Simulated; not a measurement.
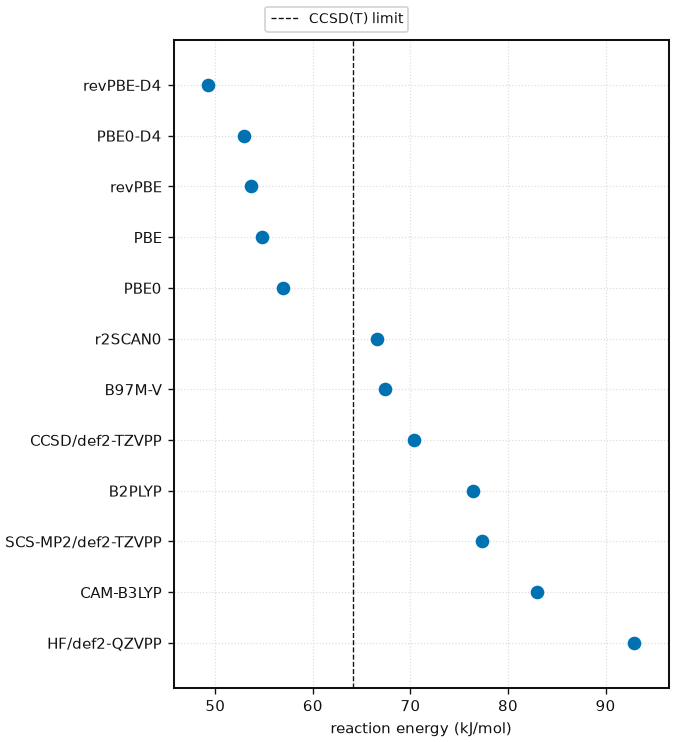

Electronic reaction energy of CH₅AlOSi (O[SiH]1[CH2][AlH]1) + SiH₄ ([SiH4]) → CH₇AlSi₂ ([SiH3][SiH]1[CH2][AlH]1) + H₂O (O) (SMILES in brackets) at several levels (functionals in def2-TZVPP unless a basis is named), isolated molecules at PBE0-D4 triple-zeta geometries, minima by their frequencies, no zero-point or thermal terms. The line is frozen-core CCSD(T) at the basis limit (MP2 extrapolated from triple and quadruple zeta, plus CCSD(T) less MP2 in a smaller set). B2PLYP holds a correlation term that converges slowly with the basis, so part of the distance to the limit is basis error. No dispersion term is added to revPBE, PBE, PBE0, r2SCAN0, B2PLYP and CAM-B3LYP. The distance of CCSD/def2-TZVPP and SCS-MP2/def2-TZVPP to the limit includes basis error.

**What range do the values span, the line included?**

From 49.2 kJ/mol (revPBE-D4) to 93.0 kJ/mol (HF/def2-QZVPP).

**Which level comes closest to the line (CCSD(T) limit), and which misses most?**

Closest r2SCAN0 (66.6 kJ/mol), against 64.2 kJ/mol; farthest HF/def2-QZVPP (93.0 kJ/mol).
